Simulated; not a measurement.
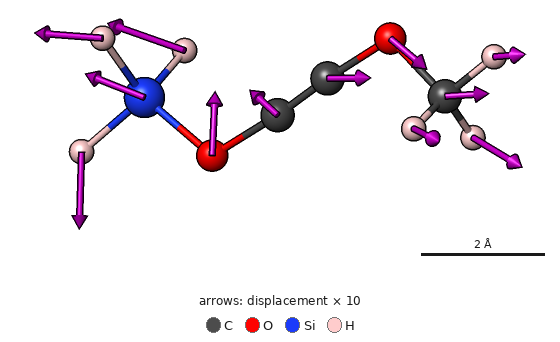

A relaxation of C₃H₆O₂Si. The starting structure is drawn; purple arrows show the displacements, magnified 10 times. The two geometries are superimposed by the best rigid fit.

A ball-and-stick model, seen at a tilt.

The run was meant to prepare an end point of a later path (hydrogen shift) calculation, from a guessed geometry; whether the relaxed structure still is that end point isn't judged here.

Method: RKS BLYP-D4/def2-SVP.

The input:
```yaml
crystal:
  periodic: [false, false, false]
  atoms:
    - { symbol: C, position_ang: [2.7739, 0.2271, 0.9436] }
    - { symbol: O, position_ang: [1.413, 0.7095, 1.2676] }
    - { symbol: C, position_ang: [0.4907, 0.2204, 0.3983] }
    - { symbol: C, position_ang: [-0.2178, -0.2098, -0.3579] }
    - { symbol: O, position_ang: [-1.173, -0.7261, -1.2329] }
    - { symbol: Si, position_ang: [-2.7643, -0.2852, -0.9676] }
    - { symbol: H, position_ang: [3.0377, 0.6232, -0.063] }
    - { symbol: H, position_ang: [2.8356, -0.803, 0.98] }
    - { symbol: H, position_ang: [3.4299, 0.7147, 1.6985] }
    - { symbol: H, position_ang: [-2.9276, 1.1741, -1.031] }
    - { symbol: H, position_ang: [-3.2286, -0.7718, 0.3886] }
    - { symbol: H, position_ang: [-3.5924, -0.9281, -1.9901] }
basis:
  gaussian: { orbitals: def2-SVP }
hamiltonian:
  xc: blyp
  dispersion: d4
relax:
  f_tol: 0.02
  max_steps: 50
```

Run as
```bash
dft run input.yaml --threads 2 --pin off --max-ram 3072MiB --backend cpu --events-out ev --progress --plain --runs-dir out
```

**Atoms of which element are displaced furthest, and by how much?**

Hydrogen: up to 0.17 Å, against 0.12 Å for silicon.

**Describe the change and its energy.**

The energy falls by 0.906 eV in 8 geometry steps. Largest force component: 10 eV/Å at the start, 0.0023 eV/Å at the end. The atom that moves furthest after the best rigid fit is H10 (0.17 Å). By element the largest moves are H 0.17 Å, Si 0.12 Å, O 0.11 Å, C 0.08 Å. Some distances before and after: C3–C4 1.122 → 1.221 Å, C1–H8 1.033 → 1.111 Å, C4–O5 1.394 → 1.324 Å, O5–Si6 1.672 → 1.715 Å. Among the angles between lasting bonds that change: C4–O5–Si6 117.0° → 122.4°, O5–Si6–H12 108.2° → 104.3°, C1–O2–C3 111.5° → 115.1°. The run took 9 s on 2 threads of AMD EPYC 9R45 96-Core Processor (Zen 5), on a shared host, peak memory 0.17 GiB.
